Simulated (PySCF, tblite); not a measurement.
# C₇H₁₂AsN: geometry, infrared bands and NMR shifts

What infrared bands and NMR shifts should C₇H₁₂AsN (`C/N=C/[C@@H]([AsH2])[C@@H]1[C@@H]2C[C@@H]21`) show?

The runs use tblite 0.8.0 and PySCF 2.14.0, with density-fitted response routines of our own; the level of theory stands in each step. All values are computed, except where a source is named. Atoms count from 0, in the outputs and in this text.

## 1. The molecule as given

21 atoms, charge 0, multiplicity 1; geometry from: force field or distance geometry start.

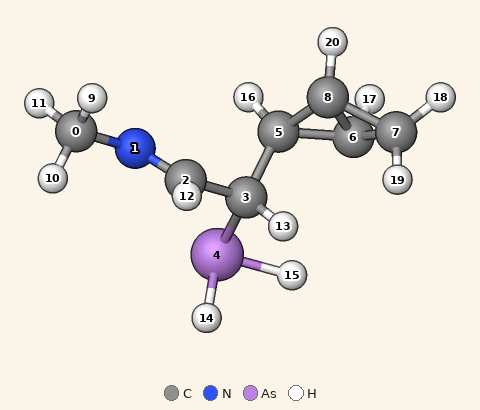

The starting geometry (carbon grey, nitrogen blue, arsenic purple, hydrogen white), atoms numbered; sticks join atoms by distance.

## 2. Relaxing the molecule with GFN2-xTB

The job: settings as JSON, then the geometry in Å.

```
{"job": {"kind": "relax", "xc": "GFN2-xTB", "basis": "xTB"}, "charge": 0, "multiplicity": 1}
C      3.119000     0.996800     1.749900
N      2.229100     0.489700     0.717600
C      1.189600     1.118900     0.353900
C      0.286800     0.568200    -0.726000
As     1.302200     0.354400    -2.392000
C     -0.271800    -0.803200    -0.289700
C     -1.609300    -1.154400    -0.893400
C     -2.749100    -0.442800    -0.198600
C     -1.494800    -0.739000     0.590900
H      2.550100     1.116600     2.709900
H      3.526400     1.978000     1.435400
H      3.941600     0.283200     1.909600
H      0.918200     2.079700     0.811800
H     -0.528400     1.287100    -0.909300
H      1.346100     1.910500    -2.631800
H     -0.005700     0.190500    -3.230800
H      0.422300    -1.652000    -0.094900
H     -1.768600    -2.263100    -0.936500
H     -3.623300    -1.092100     0.052500
H     -2.864800     0.617600    -0.491100
H     -1.609300    -1.634200     1.232000
```

On the command line:

```bash
> OMP_NUM_THREADS=1 python probes_run.py task.json out
```

One launch serves the whole session: the jobs run in the order shown.

The log of the run:

```text
step      E/eV     max force
  0    -713.86176    3.401
  1    -714.28511    1.562
  2    -714.54501    1.510
  3    -714.73358    0.951
  4    -714.80181    0.935
  5    -714.85983    0.896
  6    -714.95223    0.830
  7    -715.01446    0.700
  8    -715.06735    0.669
  9    -715.10882    0.591
 10    -715.13297    0.396
 11    -715.15002    0.265
 12    -715.16356    0.211
 13    -715.17361    0.247
 14    -715.18044    0.212
 15    -715.18607    0.149
 16    -715.19162    0.185
 17    -715.19715    0.199
 18    -715.20171    0.152
 19    -715.20553    0.165
 20    -715.20952    0.200
 21    -715.21365    0.160
 22    -715.21697    0.124
 23    -715.21918    0.093
 24    -715.22083    0.102
 25    -715.22248    0.120
 26    -715.22440    0.129
 27    -715.22674    0.124
 28    -715.22949    0.121
 29    -715.23260    0.134
 30    -715.23622    0.166
 31    -715.24067    0.184
 32    -715.24612    0.183
 33    -715.25243    0.195
 34    -715.25936    0.222
 35    -715.26722    0.205
 36    -715.27786    0.315
 37    -715.28503    0.728
 38    -715.29609    0.668
 39    -715.31818    0.293
 40    -715.33273    0.194
 41    -715.34162    0.494
 42    -715.35048    0.182
 43    -715.35875    0.143
 44    -715.36403    0.120
 45    -715.36654    0.110
 46    -715.36907    0.119
 47    -715.37179    0.136
 48    -715.37397    0.158
 49    -715.37576    0.115
 50    -715.37733    0.101
 51    -715.37915    0.105
 52    -715.38117    0.092
 53    -715.38353    0.099
 54    -715.38600    0.121
 55    -715.38845    0.117
 56    -715.39070    0.116
 57    -715.39276    0.115
 58    -715.39491    0.111
 59    -715.39728    0.145
 60    -715.39997    0.155
 61    -715.40291    0.152
 62    -715.40553    0.098
 63    -715.40742    0.116
 64    -715.40867    0.084
 65    -715.40972    0.081
 66    -715.41096    0.095
 67    -715.41277    0.112
 68    -715.41454    0.108
 69    -715.41573    0.060
 70    -715.41642    0.049
 71    -715.41689    0.047
 72    -715.41741    0.049
 73    -715.41799    0.052
 74    -715.41867    0.061
 75    -715.41950    0.070
 76    -715.42048    0.073
 77    -715.42144    0.098
 78    -715.42216    0.089
 79    -715.42262    0.058
 80    -715.42298    0.044
 81    -715.42337    0.054
 82    -715.42377    0.062
 83    -715.42417    0.048
 84    -715.42451    0.047
 85    -715.42479    0.040
 86    -715.42502    0.044
 87    -715.42524    0.039
 88    -715.42544    0.031
 89    -715.42561    0.030
 90    -715.42575    0.036
 91    -715.42587    0.040
 92    -715.42599    0.030
 93    -715.42610    0.023
 94    -715.42619    0.022
 95    -715.42626    0.025
 96    -715.42635    0.023
 97    -715.42647    0.023
 98    -715.42659    0.027
 99    -715.42672    0.028
100    -715.42684    0.029
101    -715.42696    0.024
102    -715.42709    0.027
103    -715.42722    0.023
104    -715.42736    0.033
105    -715.42753    0.037
106    -715.42773    0.034
107    -715.42795    0.034
108    -715.42817    0.031
109    -715.42839    0.035
110    -715.42860    0.031
111    -715.42878    0.036
112    -715.42893    0.029
113    -715.42906    0.026
114    -715.42919    0.031
115    -715.42932    0.029
116    -715.42943    0.026
117    -715.42953    0.022
118    -715.42962    0.024
119    -715.42970    0.023
120    -715.42977    0.019
121    -715.42984    0.024
122    -715.42992    0.027
123    -715.43003    0.026
124    -715.43019    0.032
125    -715.43034    0.029
126    -715.43047    0.029
127    -715.43061    0.033
128    -715.43078    0.030
129    -715.43098    0.036
130    -715.43118    0.030
131    -715.43135    0.051
132    -715.43152    0.054
133    -715.43172    0.039
134    -715.43190    0.023
135    -715.43197    0.022
136    -715.43203    0.013
137    -715.43206    0.012
138    -715.43208    0.012
139    -715.43210    0.011
140    -715.43212    0.009
```

Along the way: (not every step is listed)

| step | energy from step 0 (eV) | largest force (eV/Å) |
| --- | --- | --- |
| 0 | 0.0000 | 3.4014 |
| 1 | -0.4234 | 1.5625 |
| 2 | -0.6833 | 1.5104 |
| 3 | -0.8718 | 0.9514 |
| 4 | -0.9401 | 0.9353 |
| 5 | -0.9981 | 0.8962 |
| 6 | -1.0905 | 0.8301 |
| 7 | -1.1527 | 0.7001 |
| 8 | -1.2056 | 0.6686 |
| 20 | -1.3478 | 0.2003 |
| 32 | -1.3844 | 0.1828 |
| 44 | -1.5023 | 0.1197 |
| 56 | -1.5289 | 0.1161 |
| 68 | -1.5528 | 0.1082 |
| 80 | -1.5612 | 0.0440 |
| 92 | -1.5642 | 0.0304 |
| 104 | -1.5656 | 0.0332 |
| 116 | -1.5677 | 0.0256 |
| 128 | -1.5690 | 0.0297 |
| 135 | -1.5702 | 0.0218 |
| 136 | -1.5703 | 0.0132 |
| 137 | -1.5703 | 0.0124 |
| 138 | -1.5703 | 0.0116 |
| 139 | -1.5703 | 0.0108 |
| 140 | -1.5704 | 0.0091 |

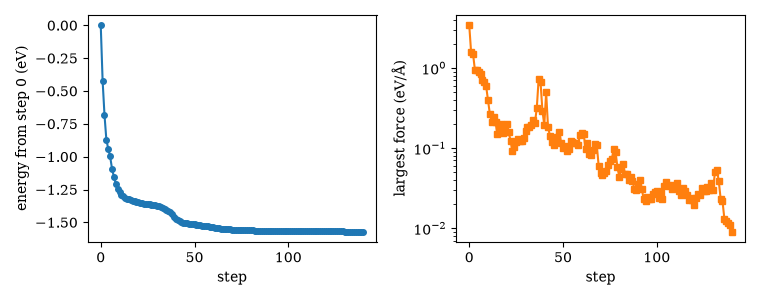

Energy and force, step by step.

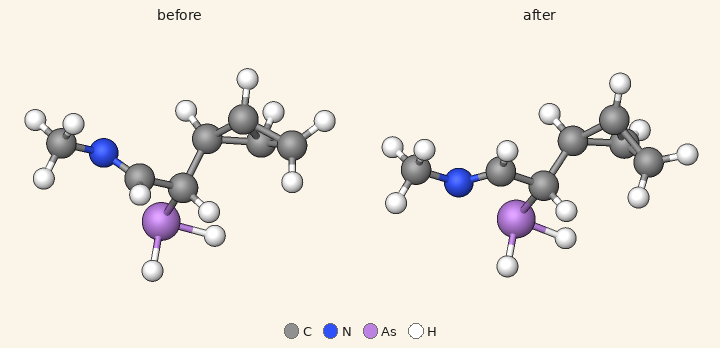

Before and after, at one scale.

Close pairs (by a distance rule), those that changed most:

| bond | before (Å) | after (Å) | change (Å) |
| --- | --- | --- | --- |
| As4–H14 | 1.575 | 1.498 | -0.077 |
| C6–C8 | 1.546 | 1.495 | -0.051 |
| C6–H17 | 1.121 | 1.070 | -0.051 |
| As4–H15 | 1.562 | 1.515 | -0.047 |
| C3–As4 | 1.963 | 2.000 | +0.038 |
| C8–H20 | 1.107 | 1.071 | -0.037 |
| C7–H18 | 1.118 | 1.084 | -0.033 |
| C2–C3 | 1.511 | 1.482 | -0.029 |

The final coordinates are the input of the step that follows.

## 3. Harmonic vibrations with GFN2-xTB

The job: settings as JSON, then the geometry in Å.

```
{"job": {"kind": "ir", "xc": "GFN2-xTB", "basis": "xTB"}, "charge": 0, "multiplicity": 1}
C      3.267712     1.354871     1.407441
N      2.341327     0.979072     0.384349
C      1.121162     0.819094     0.642952
C      0.213170     0.424844    -0.460615
As     1.374555     0.239013    -2.078661
C     -0.471298    -0.888415    -0.139240
C     -1.686149    -1.380085    -0.865709
C     -2.645854    -0.323663    -0.422612
C     -1.778338    -1.014310     0.580499
H      2.795544     1.476719     2.391204
H      3.745301     2.289953     1.113251
H      4.043727     0.591241     1.466080
H      0.698091     0.944433     1.650866
H     -0.526221     1.216519    -0.607047
H      1.435474     1.714881    -2.328912
H      0.192293     0.158300    -3.022607
H      0.262645    -1.661820     0.098172
H     -1.859747    -2.291872    -1.398809
H     -3.698212    -0.584180    -0.423803
H     -2.473825     0.715432    -0.673831
H     -2.044992    -1.569475     1.456112
```

The log of the run:

```text
mode    cm-1     km/mol
  1      17.1      0.29
  2      63.1      0.63
  3     113.8      4.80
  4     120.7      1.19
  5     154.5      0.14
  6     204.0      6.12
  7     226.4      9.02
  8     256.4      3.81
  9     312.4      8.37
 10     330.8      8.98
 11     388.0      1.32
 12     480.7      5.44
 13     570.4      6.34
 14     673.2      6.25
 15     724.5     41.89
 16     740.5      3.41
 17     784.9     55.85
 18     804.7     37.57
 19     867.6      2.13
 20     907.4      8.03
 21     926.9      1.80
 22     949.1      0.59
 23     957.1      0.18
 24     967.8      0.18
 25    1006.1     29.36
 26    1016.8    148.51
 27    1045.0     11.33
 28    1069.2      1.54
 29    1075.6      3.80
 30    1084.9      1.85
 31    1112.2      3.41
 32    1132.5      6.54
 33    1145.5      1.46
 34    1145.6     31.31
 35    1154.2      3.06
 36    1203.5     10.59
 37    1284.7      5.78
 38    1310.6     31.67
 39    1322.7      5.50
 40    1391.6      1.73
 41    1438.0     21.13
 42    1456.3      3.07
 43    1474.0     13.64
 44    1508.5      3.04
 45    1739.4     56.25
 46    1854.6    737.15
 47    1948.6    653.63
 48    2823.5    138.30
 49    2898.2     91.44
 50    2922.6     15.86
 51    2945.2     58.52
 52    2991.3     16.77
 53    3007.0     24.22
 54    3029.9     40.71
 55    3050.4     49.82
 56    3148.7     37.36
 57    3161.4     28.99
```

Which atoms move in the most intense modes:

| cm⁻¹ | km/mol | atoms |
| --- | --- | --- |
| 785 | 55.9 | H15 45 %, C3 23 % |
| 1017 | 148.5 | H15 49 %, H14 49 % |
| 1739 | 56.2 | C2 52 %, N1 45 % |
| 1855 | 737.1 | H15 98 % |
| 1949 | 653.6 | H14 98 % |
| 2824 | 138.3 | H12 93 % |
| 2898 | 91.4 | H9 93 % |
| 2945 | 58.5 | H16 92 % |

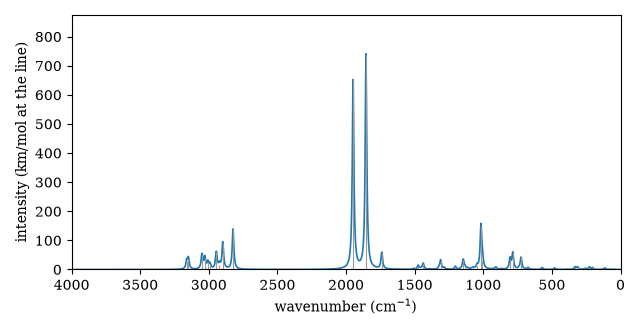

The infrared spectrum from these modes, unscaled. Lines are broadened to a width of 14 cm⁻¹ (Lorentzian).

## 4. Shielding tensors: PBE0/pcSseg-1

Same as in step 3 but for these lines:

```diff
@@ -1,2 +1,2 @@
-{"job": {"kind": "ir", "xc": "GFN2-xTB", "basis": "xTB"}, "charge": 0, "multiplicity": 1}
+{"job": {"kind": "nmr", "xc": "PBE0", "basis": "pcSseg-1"}, "charge": 0, "multiplicity": 1}
 C      3.267712     1.354871     1.407441
```

Method: GIAO PBE0/pcSseg-1 NMR shielding, non-relativistic, gas phase.

The log of the run:

```text
coarse grid: 78376 points
cycle   1  E = -2563.4833397481  dE =  6.002e-01  |g| = 7.603e-01  |ddm| = 4.322e+00
cycle   2  E = -2563.4658446247  dE =  1.750e-02  |g| = 6.716e-01  |ddm| = 1.007e+00
cycle   3  E = -2563.5257944320  dE = -5.995e-02  |g| = 2.312e-01  |ddm| = 7.079e-01
cycle   4  E = -2563.5361084628  dE = -1.031e-02  |g| = 7.780e-02  |ddm| = 2.056e-01
cycle   5  E = -2563.5372108814  dE = -1.102e-03  |g| = 1.787e-02  |ddm| = 8.322e-02
cycle   6  E = -2563.5372963740  dE = -8.549e-05  |g| = 4.108e-03  |ddm| = 2.484e-02
cycle   7  E = -2563.5373000639  dE = -3.690e-06  |g| = 1.281e-03  |ddm| = 5.435e-03
final grid: 166992 points
cycle   8  E = -2563.5372522523  dE =  1.694e-07  |g| = 1.743e-03  |ddm| = 5.259e-03
cycle   9  E = -2563.5372515709  dE =  6.814e-07  |g| = 2.451e-03  |ddm| = 4.842e-03
cycle  10  E = -2563.5372530004  dE = -1.430e-06  |g| = 1.934e-04  |ddm| = 2.751e-03
cycle  11  E = -2563.5372530088  dE = -8.389e-09  |g| = 5.226e-05  |ddm| = 2.077e-04
cycle  12  E = -2563.5372530093  dE = -5.202e-10  |g| = 1.398e-05  |ddm| = 5.708e-05
converged SCF energy = -2563.5372530093

GIAO shielding tensors (ppm)
atom      isotropic    diamagn.    paramagn.     s11        s22        s33       span
  0 C      137.323     244.649    -107.326    111.612    119.591    180.766     69.154
  1 N     -105.956     329.424    -435.380   -428.660   -126.571    237.361    666.021
  2 C       13.894     255.613    -241.719    -80.661     22.568     99.775    180.436
  3 C      150.348     245.856     -95.508    118.336    148.380    184.327     65.992
  4 As    1729.993    2874.103   -1144.109   1590.775   1667.846   1931.359    340.584
  5 C      138.500     244.799    -106.299    127.477    136.291    151.732     24.255
  6 C      181.554     252.338     -70.784    143.615    194.522    206.525     62.909
  7 C      158.158     254.658     -96.500    137.465    166.932    170.077     32.613
  8 C      178.786     247.371     -68.585    142.080    187.929    206.348     64.268
  9 H       28.543      28.322       0.221     25.627     27.135     32.866      7.238
 10 H       27.844      26.696       1.148     24.271     26.564     32.699      8.428
 11 H       27.891      27.433       0.458     24.535     26.556     32.581      8.046
 12 H       23.709      33.304      -9.595     22.112     22.977     26.037      3.925
 13 H       28.583      32.590      -4.007     23.055     29.896     32.798      9.743
 14 H       28.721      30.187      -1.466     21.755     23.975     40.433     18.678
 15 H       29.002      30.045      -1.043     20.741     26.497     39.769     19.028
 16 H       29.724      31.678      -1.954     23.341     29.897     35.934     12.593
 17 H       29.909      32.119      -2.210     23.069     26.624     40.034     16.965
 18 H       30.161      28.918       1.243     24.738     25.395     40.351     15.613
 19 H       30.434      32.781      -2.347     23.317     31.173     36.813     13.495
 20 H       29.838      31.159      -1.322     23.067     26.386     40.059     16.992
```

Wall time 91 s (1 thread of Intel Xeon Platinum 8259CL at 2.50GHz, shared host); peak memory 1.1 GiB.

Shifts follow as δ = σ(reference) − σ, with reference shieldings (ppm) from runs at the same level and on the same kind of geometry: 1H TMS 31.72, 13C TMS 186.9, 15N NH3 267.7, 75As AsH3 1989. The references are single molecules in the gas phase, so shifts against H2O, NH3, PH3, H3PO4 or CFCl3 are not on the usual liquid scales and can be off by tens of ppm. Shifts against hydride references such as AlH4− lie on their own scale. Atoms listed in one row are averaged.

| atoms | environment | σ (ppm) | δ (ppm) |
| --- | --- | --- | --- |
| C2 | C=N carbon | 13.9 | 173.0 |
| C0 | methyl carbon bonded to N | 137.3 | 49.6 |
| C5 | three-membered-ring carbon | 138.5 | 48.4 |
| C3 | sp3 CH bonded to As | 150.3 | 36.6 |
| C7 | three-membered-ring carbon | 158.2 | 28.8 |
| C8 | three-membered-ring carbon | 178.8 | 8.1 |
| C6 | three-membered-ring carbon | 181.6 | 5.4 |
| H12 | hydrogen on a C=N carbon | 23.71 | 8.01 |
| H9, H10, H11 | hydrogen on a methyl carbon bonded to N | 28.09 | 3.62 |
| H13 | hydrogen on an sp3 CH bonded to As | 28.58 | 3.13 |
| H14, H15 | hydrogen on an arsenic bonded to C | 28.86 | 2.86 |
| H16 | hydrogen on a three-membered-ring carbon | 29.72 | 1.99 |
| H20 | hydrogen on a three-membered-ring carbon | 29.84 | 1.88 |
| H17 | hydrogen on a three-membered-ring carbon | 29.91 | 1.81 |
| H18 | hydrogen on a three-membered-ring carbon | 30.16 | 1.56 |
| H19 | hydrogen on a three-membered-ring carbon | 30.43 | 1.28 |
| N1 | imine nitrogen | -106.0 | 373.7 |
| As4 | arsenic bonded to C, 2 H | 1730 | 259 |

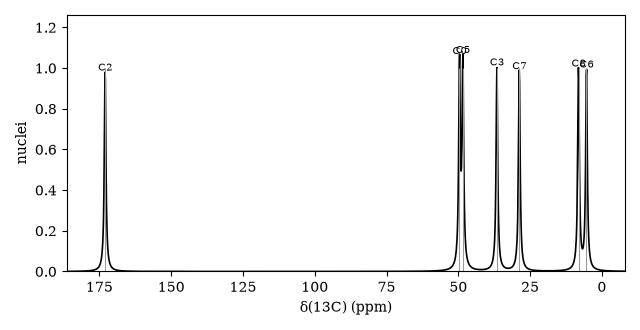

13C lines at the computed shifts, without couplings. Lines are broadened to a width of 0.67 ppm (Lorentzian).

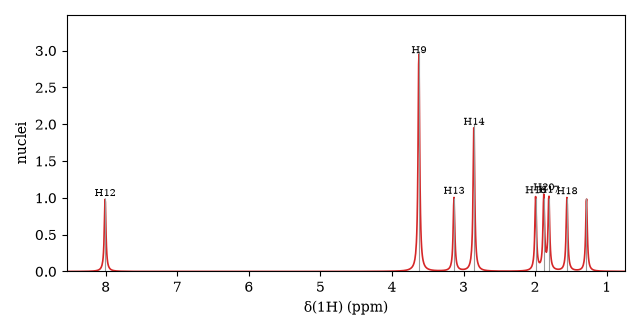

1H lines at the computed shifts, without couplings. Lines are broadened to a width of 0.03 ppm (Lorentzian).

The run also stored atomic charges by several schemes (e):

| atoms | Mulliken | IAO | Hirshfeld | ESP fit |
| --- | --- | --- | --- | --- |
| C0 | -0.09 | -0.31 | -0.07 | -0.33 |
| N1 | -0.46 | -0.27 | -0.13 | -0.23 |
| C2 | 0.21 | 0.03 | 0.04 | 0.34 |
| C3 | -0.38 | -0.29 | -0.08 | -0.38 |
| As4 | 0.11 | 0.23 | 0.11 | -0.18 |
| C5 | -0.20 | -0.12 | -0.03 | -0.10 |
| C6 | -0.08 | -0.16 | -0.05 | -0.10 |
| C7 | -0.17 | -0.27 | -0.08 | -0.32 |
| C8 | -0.09 | -0.17 | -0.06 | -0.15 |

Mulliken charges:

C0 -0.09; N1 -0.46; C2 0.21; C3 -0.38; As4 0.11; C5 -0.20; C6 -0.08; C7 -0.17; C8 -0.09; H9 0.08; H10 0.12; H11 0.12; H12 0.09; H13 0.14; H14 0.03; H15 0.01; H16 0.12; H17 0.10; H18 0.13; H19 0.13; H20 0.09

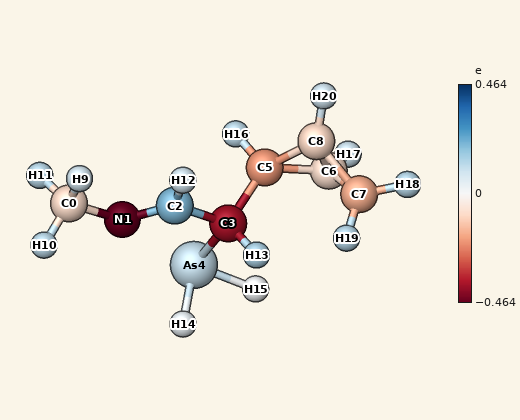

Mulliken charges, as colours on the atoms.

Mayer bond orders: C0–N1 1.00, N1–C2 1.89, C2–C3 0.94, C3–As4 0.98, C3–C5 0.91, C5–C6 0.97, C6–C7 0.99, C7–C8 0.99, C8–C5 0.97, C8–C6 0.77.

Ring of atoms C5, C6, C8: NICS(0) -46.3, NICS(1) -10.0, NICS(1)zz -18.9 ppm (means of both faces; NICS(1) differs between them: -12.6 and -7.4).

The two faces differ (NICS(1)zz -15.5 and -22.4 ppm).

In rings of three or four atoms NICS is ruled by the nearby σ bonds, so it says little on aromaticity.

Ring of atoms C6, C7, C8: NICS(0) -46.6, NICS(1) -10.0, NICS(1)zz -24.6 ppm (means of both faces; NICS(1) differs between them: -12.2 and -7.7).

In rings of three or four atoms NICS is ruled by the nearby σ bonds, so it says little on aromaticity.

## 5. Outcome

```
                                                              quantity                                                     value
                             strongest single infrared mode (GFN2-xTB)                                     1855 cm⁻¹, 737 km/mol
                                          zero-point energy (GFN2-xTB)                                            103.6 kcal/mol
                                13C shifts against TMS (PBE0/pcSseg-1)               173.0, 49.6, 48.4, 36.6, 28.8, 8.1, 5.4 ppm
1H shifts against TMS (PBE0/pcSseg-1, means over atoms taken as alike)  8.01, 3.62, 3.13, 2.86, 1.99, 1.88, 1.81, 1.56, 1.28 ppm
                                15N shifts against NH3 (PBE0/pcSseg-1)                                                 373.7 ppm
                              75As shifts against AsH3 (PBE0/pcSseg-1)                                                   259 ppm
```

**Reading.** The optimisation took 140 steps and gained 1.570 eV; among the close pairs (by a distance rule), As4–H14 changed most, from 1.575 to 1.498 Å. No mode is imaginary among the 57: a minimum at this level. The strongest single mode, at 1855 cm⁻¹, moves mainly H15. Unscaled tight-binding wavenumbers are off by several per cent, some by more. Its intensities can rank the bands wrongly. At PBE0/pcSseg-1: The widest tensor belongs to N1: span 666 ppm, with a paramagnetic part of -435 ppm. Spin-orbit coupling is left out, which matters for shieldings and couplings at and beside the heavy atoms.
